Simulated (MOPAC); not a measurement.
# Run report: CH$_{8}$BFSi$_{2}$ (charge +1), geometry relaxation (part 1 of 3)

- system: CH$_{8}$BFSi$_{2}$, charge +1, multiplicity 2
- method: PM6, unrestricted (MOPAC 23.2.5)

The geometry was optimised with PM6.

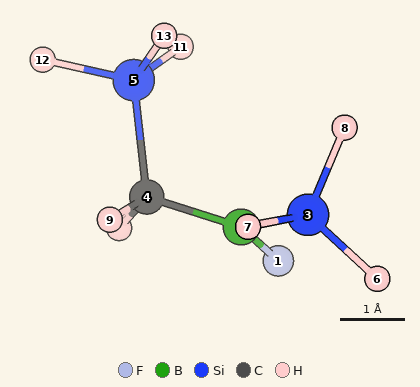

Figure 1. The structure as given in the input (ball-and-stick view, seen at a tilt; atoms are numbered from 1 in the order of the input). Bond lengths as drawn: B–C 1.57 Å, B–F 1.34 Å, B–Si 2.09 Å, C–H 1.11 Å, C–Si 1.86 Å and H–Si 1.48 to 1.49 Å.

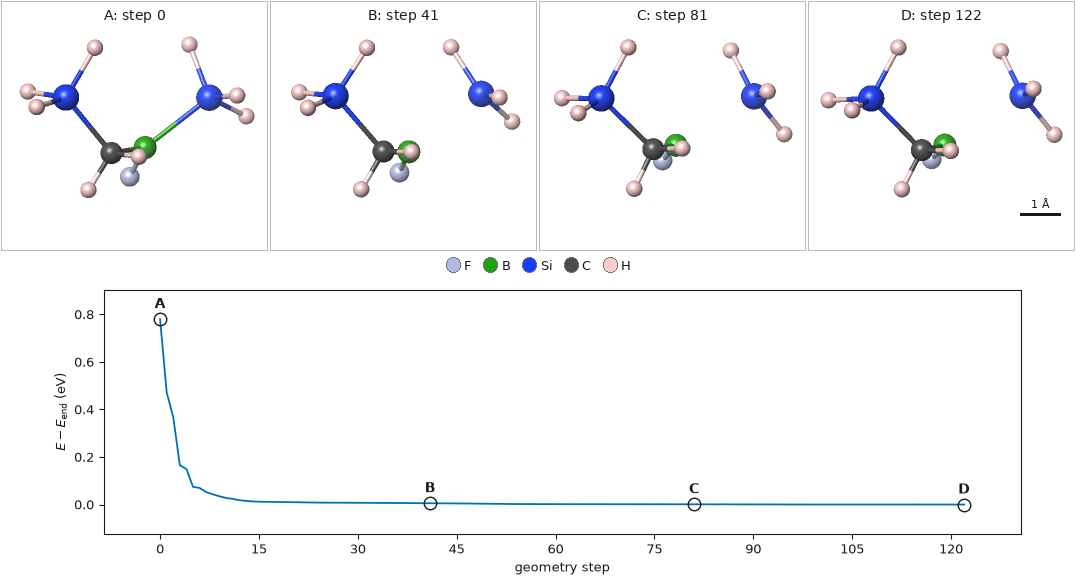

Figure 2. Frames of the relaxation (ball-and-stick view, seen at a tilt) above the curves, on which the letters mark them (steps are counted from 0).

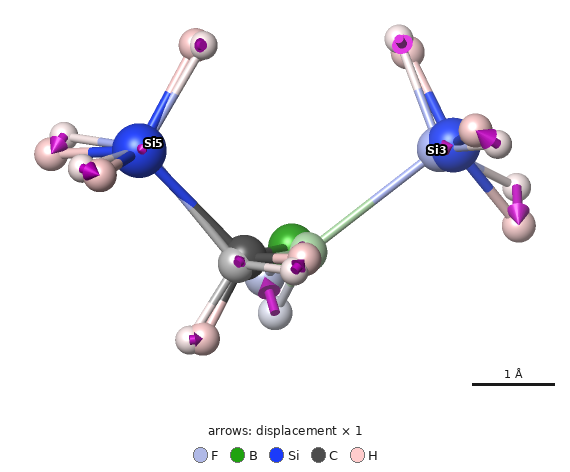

Figure 3. Start (faint) and end (solid) with the displacements as pink arrows, at true length (ball-and-stick view, seen at a tilt). The two geometries are laid on each other by the best rigid fit. After 122 geometry steps the energy has fallen by 0.780 eV. The largest force component goes from 3.4 to 0.00083 eV/Å. The largest move after the best rigid fit is that of H6, 0.63 Å. Largest moves by element: H 0.63 Å, F 0.57 Å, B 0.26 Å, Si 0.19 Å, C 0.14 Å. Distances before and after: B2–Si3 2.086 → 2.358 Å, B2–C4 1.574 → 1.521 Å, C4–Si5 1.861 → 1.909 Å, F1–B2 1.339 → 1.297 Å. Among the angles that change: F1–B2–C4 115.7° → 136.5°, H6–Si3–H8 109.8° → 119.0°, H6–Si3–H7 109.2° → 117.4°. (Atoms are counted from 1 in the order of the input.)

The input that produced these results follows, with the program's output.

Input file (input.mop):
```
PM6 CHARGE=1 UHF DOUBLET CYCLES=300 GNORM=0.05 DISP AUX(PRECISION=6) THREADS=1
PM6 optimise

F -2.117731 1 0.280030 1 0.934952 1
B -0.804556 1 0.326342 1 0.679580 1
Si 0.575073 1 -0.263946 1 2.129161 1
C -0.407001 1 0.822868 1 -0.760317 1
Si 0.123875 1 -0.530705 1 -1.922331 1
H 0.020166 1 -0.109724 1 3.504180 1
H 1.799062 1 0.577640 1 1.998228 1
H 0.919388 1 -1.694558 1 1.881729 1
H 0.424054 1 1.551615 1 -0.643200 1
H -1.256475 1 1.376192 1 -1.217594 1
H -0.958494 1 -1.519648 1 -2.129998 1
H 0.474042 1 0.056161 1 -3.237282 1
H 1.316679 1 -1.240862 1 -1.404718 1
```

Run as:
```bash
mopac input.mop
```

Output:
```
MOPAC v23.2.5
PM6 CALCULATION RESULTS

 *  PM6        - The PM6 Hamiltonian to be used
 *  DOUBLET    - SPIN STATE DEFINED AS A DOUBLET
 *  UHF        - UNRESTRICTED HARTREE-FOCK CALCULATION
 *
 *
 *
 *                 CHARGE ON SYSTEM = +1
 *
 *
 *
 *  THREADS=1  - MULTI-THREADING NOT USED
 *  CYCLES=    - DO A MAXIMUM OF 300 STEPS
 *  GNORM      - EXIT WHEN GRADIENT NORM DROPS BELOW 0.050
 *  AUX        - OUTPUT AUXILIARY INFORMATION
 *  DISP       - PRINT DISPERSION AND HYDROGEN BOND ENERGIES
PM6 CHARGE=1 UHF DOUBLET CYCLES=300 GNORM=0.05 DISP AUX(PRECISION=6) THREADS=1
 PM6 optimise

   ATOM   CHEMICAL          X               Y               Z
  NUMBER   SYMBOL      (ANGSTROMS)     (ANGSTROMS)     (ANGSTROMS)

     1       F         -2.11773100  *   0.28003000  *   0.93495200  *
     2       B         -0.80455600  *   0.32634200  *   0.67958000  *
     3      Si          0.57507300  *  -0.26394600  *   2.12916100  *
     4       C         -0.40700100  *   0.82286800  *  -0.76031700  *
     5      Si          0.12387500  *  -0.53070500  *  -1.92233100  *
     6       H          0.02016600  *  -0.10972400  *   3.50418000  *
     7       H          1.79906200  *   0.57764000  *   1.99822800  *
     8       H          0.91938800  *  -1.69455800  *   1.88172900  *
     9       H          0.42405400  *   1.55161500  *  -0.64320000  *
    10       H         -1.25647500  *   1.37619200  *  -1.21759400  *
    11       H         -0.95849400  *  -1.51964800  *  -2.12999800  *
    12       H          0.47404200  *   0.05616100  *  -3.23728200  *
    13       H          1.31667900  *  -1.24086200  *  -1.40471800  *

          CARTESIAN COORDINATES

    NO.       ATOM           X           Y           Z

     1         F         -2.1177      0.2800      0.9350
     2         B         -0.8046      0.3263      0.6796
     3        Si          0.5751     -0.2639      2.1292
     4         C         -0.4070      0.8229     -0.7603
     5        Si          0.1239     -0.5307     -1.9223
     6         H          0.0202     -0.1097      3.5042
     7         H          1.7991      0.5776      1.9982
     8         H          0.9194     -1.6946      1.8817
     9         H          0.4241      1.5516     -0.6432
    10         H         -1.2565      1.3762     -1.2176
    11         H         -0.9585     -1.5196     -2.1300
    12         H          0.4740      0.0562     -3.2373
    13         H          1.3167     -1.2409     -1.4047

           Empirical Formula: C H8 F B Si2  =    13 atoms

      MOLECULAR POINT GROUP   :   C1

 DOUBLET STATE CALCULATION

          UHF CALCULATION, NO. OF ALPHA ELECTRONS =   15
                           NO. OF BETA  ELECTRONS =   14

          Geometry optimization using EF

          DIAGONAL MATRIX USED AS START HESSIAN

 CYCLE:     1 TIME:   0.016 TIME LEFT:  2.00D  GRAD.:   138.174 HEAT:  148.0681
 CYCLE:     2 TIME:   0.016 TIME LEFT:  2.00D  GRAD.:   127.782 HEAT:  140.9819
 CYCLE:     3 TIME:   0.008 TIME LEFT:  2.00D  GRAD.:   153.174 HEAT:  138.5499
 CYCLE:     4 TIME:   0.016 TIME LEFT:  2.00D  GRAD.:    62.551 HEAT:  133.8956
 CYCLE:     5 TIME:   0.008 TIME LEFT:  2.00D  GRAD.:    51.419 HEAT:  133.5341
 CYCLE:     6 TIME:   0.016 TIME LEFT:  2.00D  GRAD.:    22.049 HEAT:  131.8063
 CYCLE:     7 TIME:   0.008 TIME LEFT:  2.00D  GRAD.:    25.551 HEAT:  131.6940
 CYCLE:     8 TIME:   0.008 TIME LEFT:  2.00D  GRAD.:    13.366 HEAT:  131.2931
 CYCLE:     9 TIME:   0.008 TIME LEFT:  2.00D  GRAD.:    12.933 HEAT:  131.0806
 CYCLE:    10 TIME:   0.008 TIME LEFT:  2.00D  GRAD.:     7.987 HEAT:  130.8884
[... 103 lines of further cycles ...]
 CYCLE:   114 TIME:   0.008 TIME LEFT:  2.00D  GRAD.:     0.077 HEAT:  130.0856
 CYCLE:   115 TIME:   0.008 TIME LEFT:  2.00D  GRAD.:     0.060 HEAT:  130.0856
 CYCLE:   116 TIME:   0.008 TIME LEFT:  2.00D  GRAD.:     1.391 HEAT:  130.0914
 CYCLE:   117 TIME:   0.016 TIME LEFT:  2.00D  GRAD.:     0.149 HEAT:  130.0852
 CYCLE:   118 TIME:   0.008 TIME LEFT:  2.00D  GRAD.:     0.268 HEAT:  130.0849
 CYCLE:   119 TIME:   0.008 TIME LEFT:  2.00D  GRAD.:     0.197 HEAT:  130.0847
 CYCLE:   120 TIME:   0.008 TIME LEFT:  2.00D  GRAD.:     0.186 HEAT:  130.0848
 CYCLE:   121 TIME:   0.008 TIME LEFT:  2.00D  GRAD.:     0.094 HEAT:  130.0846
 CYCLE:   122 TIME:   0.000 TIME LEFT:  2.00D  GRAD.:     0.059 HEAT:  130.0846
 CYCLE:   123 TIME:   0.008 TIME LEFT:  2.00D  GRAD.:     0.045 HEAT:  130.0846

     GRADIENT =  0.04516 IS LESS THAN CUTOFF =  0.05000

 -------------------------------------------------------------------------------
 PM6 CHARGE=1 UHF DOUBLET CYCLES=300 GNORM=0.05 DISP AUX(PRECISION=6) THREADS=1
 PM6 optimise

     GEOMETRY OPTIMISED USING EIGENVECTOR FOLLOWING (EF).
     SCF FIELD WAS ACHIEVED

                              PM6 CALCULATION

          FINAL HEAT OF FORMATION =        130.08456 KCAL/MOL =     544.27378 KJ/MOL

          TOTAL ENERGY            =     -20654.79119 KCAL/MOL = ELECTRONIC ENERGY + CORE-CORE REPULSION
          ENERGY OF ATOMS         =      20784.87575 KCAL/MOL
                              SUM =        130.08456 KCAL/MOL
          DISPERSION ENERGY       =          0.00000 KCAL/MOL
                              SUM =        130.08456 KCAL/MOL = FINAL HEAT OF FORMATION

          TOTAL ENERGY            =       -895.67652 EV
          ELECTRONIC ENERGY       =      -2705.55505 EV
          CORE-CORE REPULSION     =       1809.87853 EV
          COSMO AREA              =        162.24 SQUARE ANGSTROMS
          COSMO VOLUME            =        165.00 CUBIC ANGSTROMS

          GRADIENT NORM           =          0.04516          =       0.01253 PER ATOM
          IONIZATION POTENTIAL    =         13.168532 EV
          ALPHA SOMO LUMO (EV)    =        -13.169 -5.121
          BETA  SOMO LUMO (EV)    =        -14.807 -6.832
          NO. OF ALPHA ELECTRONS  =         15
          NO. OF BETA  ELECTRONS  =         14
          MOLECULAR WEIGHT        =        106.0536         POINT GROUP:  C1

          MOLECULAR DIMENSIONS (Angstroms)

            Atom       Atom       Distance
            H    12    H     6     6.49243
            H     7    F     1     4.15864
            H    10    H     8     3.50931

          SCF CALCULATIONS        =        129

          WALL-CLOCK TIME         =      1.188 SECONDS
          COMPUTATION TIME        =      1.172 SECONDS

   ATOM   CHEMICAL          X               Y               Z
  NUMBER   SYMBOL      (ANGSTROMS)     (ANGSTROMS)     (ANGSTROMS)

     1       F         -2.16309924  *  -0.01558008  *   0.97298716  *
     2       B         -0.96050578  *   0.28344296  *   0.59065887  *
     3      Si          0.68480938  *  -0.18306626  *   2.21459280  *
     4       C         -0.30527027  *   0.81589725  *  -0.67496561  *
     5      Si          0.09967404  *  -0.49464786  *  -2.00214424  *
     6       H          0.03295062  *   0.59489411  *   3.28370925  *
     7       H          1.93301218  *   0.35429556  *   1.65073984  *
     8       H          0.48010711  *  -1.64218058  *   2.16715651  *
     9       H          0.62735983  *   1.40335903  *  -0.51680719  *
    10       H         -1.03495034  *   1.54030551  *  -1.12843341  *
    11       H         -1.14893634  *  -1.20000492  *  -2.35309391  *
    12       H          0.68677743  *   0.20356453  *  -3.16385352  *
    13       H          1.06709531  *  -1.42672327  *  -1.38629297  *

                             CARTESIAN COORDINATES

   1    F       -2.163099242    -0.015580084     0.972987158
   2    B       -0.960505780     0.283442964     0.590658866
   3   Si        0.684809383    -0.183066256     2.214592796
   4    C       -0.305270267     0.815897245    -0.674965612
   5   Si        0.099674035    -0.494647862    -2.002144238
   6    H        0.032950622     0.594894110     3.283709247
   7    H        1.933012182     0.354295560     1.650739840
   8    H        0.480107115    -1.642180585     2.167156506
   9    H        0.627359828     1.403359029    -0.516807189
  10    H       -1.034950342     1.540305506    -1.128433414
  11    H       -1.148936342    -1.200004923    -2.353093911
  12    H        0.686777427     0.203564528    -3.163853523
  13    H        1.067095308    -1.426723265    -1.386292971

           Empirical Formula: C H8 F B Si2  =    13 atoms

      MOLECULAR POINT GROUP   :   C1

          ALPHA EIGENVALUES
 -46.37215 -29.18032 -23.47897 -22.33936 -21.62003 -20.95611 -20.67191 -18.74054
 -18.27447 -16.62095 -16.49494 -15.59461 -14.90593 -14.81748 -13.16853  -5.12141
  -4.39540  -4.05854  -3.73079  -3.57852  -3.35440  -3.24290  -3.09841  -2.34989
  -2.29592  -1.97451  -1.73289  -1.57506  -1.08037  -0.98802  -0.13765  -0.10494
  -0.08890   0.77665   1.03247   1.23770   1.34143   2.10153

           BETA EIGENVALUES
 -46.21299 -29.05334 -23.12292 -22.24170 -21.58624 -20.88295 -20.73190 -18.39277
 -18.09719 -16.45904 -16.40054 -15.44574 -14.88430 -14.80693  -6.83213  -4.79557
  -4.10388  -3.91448  -3.63203  -3.51331  -3.26633  -3.16203  -3.05642  -2.33715
  -2.29197  -1.86775  -1.73142  -1.49769  -1.02947  -0.83723  -0.05373  -0.04173
   0.36808   0.79653   1.09388   1.23986   1.34409   2.17766

              NET ATOMIC CHARGES AND DIPOLE CONTRIBUTIONS

  ATOM NO.   TYPE          CHARGE      No. of ELECS.   s-Pop       p-Pop       d-Pop
    1          F          -0.202540        7.2025     1.94518     5.25736
    2          B           0.565037        2.4350     1.08729     1.34767
    3         Si           0.673204        3.3268     1.23839     1.67982     0.40859
    4          C          -0.830074        4.8301     1.12554     3.70454
    5         Si           0.412830        3.5872     1.19186     1.84914     0.54618
    6          H          -0.017633        1.0176     1.01763
    7          H          -0.027519        1.0275     1.02752
    8          H          -0.017815        1.0178     1.01782
    9          H           0.232010        0.7680     0.76799
   10          H           0.249883        0.7501     0.75012
   11          H          -0.010793        1.0108     1.01079
   12          H           0.001043        0.9990     0.99896
   13          H          -0.027632        1.0276     1.02763
 DIPOLE           X         Y         Z       TOTAL
 POINT-CHG.     3.585    -0.032     3.253     4.841
 HYBRID        -0.633     1.059     0.580     1.364
 SUM            2.951     1.027     3.833     4.946

          ATOMIC ORBITAL ELECTRON POPULATIONS

     Atom    s        px        py        pz      x^2-y^2     xz        z^2       yz        xy
    1  F   1.94518   1.50021   1.87341   1.88374
    2  B   1.08729   0.55803   0.26231   0.52734
    3 Si   1.23839   0.55122   0.68094   0.44765   0.12945   0.09677   0.04844   0.06477   0.06916
    4  C   1.12554   1.20831   1.30206   1.19416
    5 Si   1.19186   0.69581   0.56450   0.58882   0.03519   0.10564   0.08202   0.14466   0.17867
    6  H   1.01763
    7  H   1.02752
    8  H   1.01782
    9  H   0.76799
   10  H   0.75012
   11  H   1.01079
   12  H   0.99896
   13  H   1.02763

                    (SZ)    =    0.500000
                    (S**2)  =    0.751992

          ATOMIC ORBITAL SPIN POPULATIONS

    Atom   Total    s     px     py     pz   x^2-y^2  xz     z^2    yz     xy
         Atomic
    1  F  0.0633  0.001  0.057 -0.005  0.010
    2  B  0.4373  0.106  0.100  0.025  0.206
    3 Si  0.2825  0.009  0.075  0.007  0.114  0.015  0.050  0.005  0.007  0.002
    4  C  0.1556  0.015  0.001  0.009  0.130
    5 Si -0.0021 -0.001  0.000 -0.001 -0.002  0.001 -0.000  0.001 -0.000  0.000
    6  H  0.0248  0.025
    7  H  0.0044  0.004
    8  H  0.0236  0.024
    9  H  0.0012  0.001
   10  H  0.0078  0.008
   11  H -0.0001 -0.000
   12  H  0.0019  0.002
   13  H -0.0002 -0.000

 *                    *
 * JOB ENDED NORMALLY *
 *                    *

 TOTAL JOB TIME:             1.19 SECONDS

 == MOPAC DONE ==
```

Trajectory as extended XYZ (Å, eV, eV/Å), 37 of the 123 frames kept, from step=0 to step=122:
```
13
Properties=species:S:1:pos:R:3:forces:R:3 step=0 energy=6.42084
F    -2.1177    0.2800    0.9350    1.4794  -0.2675   0.4921
B    -0.8046    0.3263    0.6796   -3.3983   0.8511  -1.9868
Si    0.5751   -0.2639    2.1292    2.2454  -0.8218   1.9941
C    -0.4070    0.8229   -0.7603    0.9158  -0.1256   1.5911
Si    0.1239   -0.5307   -1.9223    0.4064  -0.9167  -1.1891
H     0.0202   -0.1097    3.5042   -0.4660   0.1994  -0.4340
H     1.7991    0.5776    1.9982   -0.4213   0.1579  -0.3871
H     0.9194   -1.6946    1.8817   -0.4537   0.1865  -0.4410
H     0.4241    1.5516   -0.6432    0.1703   0.2042  -0.2948
H    -1.2565    1.3762   -1.2176   -0.2927   0.1282   0.1182
H    -0.9585   -1.5196   -2.1300   -0.0570   0.1118   0.2099
H     0.4740    0.0562   -3.2373   -0.0397   0.1510   0.1023
H     1.3167   -1.2409   -1.4047   -0.0886   0.1414   0.2252
13
Properties=species:S:1:pos:R:3:forces:R:3 step=3 energy=5.80626
F    -2.1506    0.2666    1.0165    1.2013   0.0097  -0.2950
B    -0.9156    0.3837    0.5384   -1.1455  -0.0394   0.2865
Si    0.6514   -0.3108    2.2589    0.4786   0.2052   0.1303
C    -0.3714    0.8399   -0.8256   -0.4297  -0.1584   1.4518
Si    0.1437   -0.5497   -1.9686    0.0991  -0.0613  -0.9826
H    -0.0295   -0.0812    3.5374   -0.2431   0.0382  -0.0409
H     1.7686    0.5985    1.9569   -0.1183   0.1587  -0.1010
H     0.8864   -1.6766    1.8263   -0.1891  -0.3416  -0.1763
H     0.4370    1.5766   -0.6807    0.2670   0.1364  -0.2347
H    -1.2617    1.3873   -1.2094   -0.0691   0.2398  -0.4679
H    -0.9695   -1.5127   -2.1203   -0.0002   0.0477   0.0935
H     0.4766    0.0856   -3.2789   -0.0144  -0.1557   0.1857
H     1.3065   -1.2216   -1.3864    0.1633  -0.0792   0.1507
13
Properties=species:S:1:pos:R:3:forces:R:3 step=7 energy=5.69341
F    -2.1494    0.2657    1.0233   -0.0169  -0.0841   0.1407
B    -0.9490    0.3976    0.5503    0.1167   0.0358  -0.0067
Si    0.6727   -0.3180    2.2631    0.0870   0.1829   0.0725
C    -0.3810    0.8361   -0.7930   -0.2327  -0.0978   0.2100
Si    0.1531   -0.5480   -1.9814   -0.1012  -0.0343  -0.0447
H    -0.0586   -0.0710    3.5283   -0.0390  -0.0336  -0.1920
H     1.7551    0.6240    1.9353   -0.0493   0.0689  -0.0464
H     0.8599   -1.6953    1.7997   -0.1171  -0.1276  -0.0606
H     0.4492    1.5674   -0.7195    0.0987   0.0087   0.0164
H    -1.2401    1.3859   -1.2730    0.1062   0.0373  -0.0984
H    -0.9699   -1.5043   -2.1151    0.0382   0.0498   0.0243
H     0.4831    0.0768   -3.2766    0.0494  -0.0066  -0.0257
H     1.3109   -1.2263   -1.3706    0.0599   0.0008   0.0106
```
